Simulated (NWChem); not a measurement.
**BCl2F (charge +1): single-point calculation**

The run: single-point calculation of BCl2F, charge +1, multiplicity 2. Method and program: PBE0/6-311+G**, UKS (NWChem 7.3.0).

The geometry is that of the parent species in another charge or spin state. The geometry comes from this level: PBE0-D4/def2-TZVP.

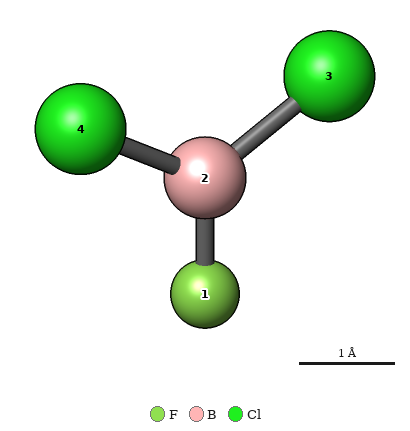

Figure 1. The structure (ball-and-stick view, seen at a tilt; atoms are numbered from 1 in the order of the input).

**Input**
```python
from ase import Atoms
from ase.calculators.nwchem import NWChem

atoms = Atoms(['F', 'B', 'Cl', 'Cl'], positions=[
    [0.114370, -1.165320, -0.781190],
    [0.007910, -0.080610, -0.054040],
    [-1.549540, 0.373780, 0.571420],
    [1.427260, 0.872140, 0.263810],
])

calc = NWChem(
    label='bcl2f',
    theory='dft',
    memory='2200 mb',
    basis='6-311+G**',
    basispar='spherical bse',
    charge=1,
    dft={'xc': 'pbe0', 'mult': '2', 'grid': 'fine', 'convergence': 'energy 1e-08', 'iterations': '100', 'mulliken': None},
    task='energy',
)
atoms.calc = calc

e = atoms.get_potential_energy()
print(f"E = {e:.6f} eV")
```

**File bcl2f.nwi**
```
title "bcl2f"

permanent_dir bcl2f

scratch_dir bcl2f

start bcl2f

geometry units angstrom nocenter noautosym noautoz
  F  1.1437000000000000e-01 -1.1653199999999999e+00 -7.8119000000000005e-01
  B  7.9100000000000004e-03 -8.0610000000000001e-02 -5.4039999999999998e-02
  Cl -1.5495399999999999e+00 3.7378000000000000e-01 5.7142000000000004e-01
  Cl 1.4272600000000000e+00 8.7214000000000003e-01 2.6380999999999999e-01
end

charge 1

memory 2200 mb

basis spherical bse noprint
   * library 6-311+G**
end

dft
  xc pbe0
  mult 2
  grid fine
  convergence energy 1e-08
  iterations 100
  mulliken
end

task dft energy
```

Hardware: 1 thread of Intel Xeon @ 2.50GHz (Skylake/Cascade Lake), 12 GiB of memory available, shared host.

Run as:
```bash
export ASE_NWCHEM_COMMAND="nwchem PREFIX.nwi > PREFIX.nwo"
python run.py
```

**The program's output**
```
E = -28420.205921 eV
```

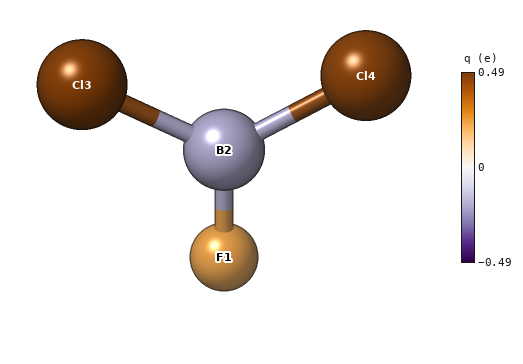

Figure 2. Mulliken charges, as the colour of each atom (ball-and-stick view, seen at an oblique angle; atoms are numbered from 1 in the order of the input). By element: F +0.26, B −0.20 and Cl +0.47 e.

**Key numbers**

```json
{"quantity": "outcome", "value": "converged"}
{"quantity": "total energy", "value": "−1044.423312 hartree"}
{"quantity": "basis functions", "value": "104"}
{"quantity": "⟨S²⟩", "value": "0.755"}
{"quantity": "wall time", "value": "41 s"}
{"quantity": "peak memory", "value": "0.12 GiB"}
```
